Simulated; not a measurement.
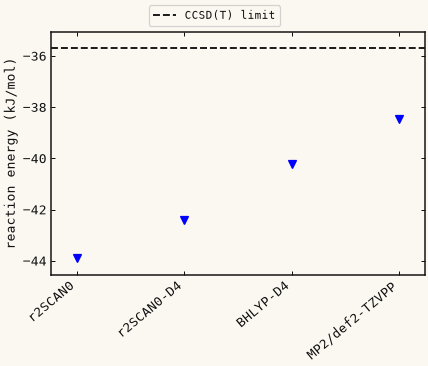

Electronic reaction energy of B₂H₃SOF (BOB(F)S) + HF (F) → BHSF₂ (FB(F)S) + BH₃O (BO) (SMILES in brackets) at several levels (functionals in def2-TZVPP unless a basis is named), isolated molecules at PBE0-D4 triple-zeta geometries, minima by their frequencies, no zero-point or thermal terms. The line is frozen-core CCSD(T) at the basis limit (MP2 extrapolated from triple and quadruple zeta, plus CCSD(T) less MP2 in a smaller set). No dispersion term is added to r2SCAN0. The distance of MP2/def2-TZVPP to the limit includes basis error. The limit lies 5.2 kJ/mol from CCSD(T)/def2-TZVPP, so the line itself is uncertain by a part of that.

**What do zero-point energy and temperature add?**

Zero-point change 6.6 kJ/mol; at 298.15 K and 1 bar the CCSD(T) limit plus thermal terms gives an enthalpy of reaction of −32.3 and a free energy of −36.6 kJ/mol (harmonic PBE0-D4 modes, ideal gas).

**Give the values.**

```tsv
level	kJ/mol	less CCSD(T) limit
r2SCAN0	−43.9	−8.2
r2SCAN0-D4	−42.4	−6.7
BHLYP-D4	−40.2	−4.5
MP2/def2-TZVPP	−38.5	−2.8
CCSD(T) limit	−35.7	0.0
```

Caveats: one conformer of each flexible molecule.
